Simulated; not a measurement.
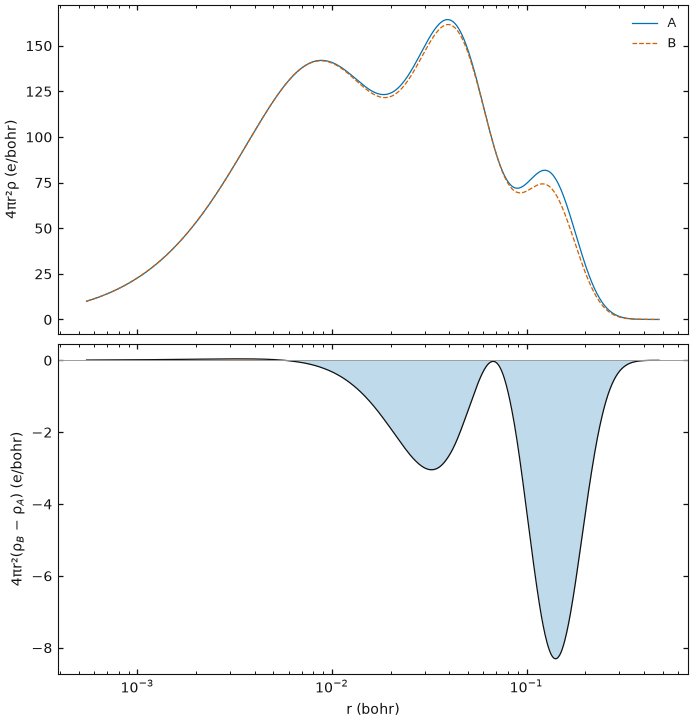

Two charge states of uranium were computed: U⁷³⁺ in [Ar] 3d1 (3d3/2: 1); U⁷⁴⁺ in [Ne] 3s2 3p5 3d1 (3p1/2: 2, 3p3/2: 3, 3d3/2: 1). Method: Dirac Kohn-Sham, PBEsol, spin-unpolarised, spherical densities, finite nucleus; computed with the in-house radial solver.

The plot shows both radial densities and the radial density of run B less that of run A; on the logarithmic r axis, areas aren't charges.

Q: Assign A and B and describe the change of the density.

Answer: A is U⁷³⁺ in [Ar] 3d1 (3d3/2: 1); B is U⁷⁴⁺ in [Ne] 3s2 3p5 3d1 (3p1/2: 2, 3p3/2: 3, 3d3/2: 1). B holds hardly more charge than A anywhere and 1.0 electrons fewer where it is negative (most at r = 0.14 bohr), a net change of −1. The energy of B less that of A is 9560 eV.

Time and hardware: two timed runs behind this took 0.04 s of wall time each, on one thread (processor not recorded).
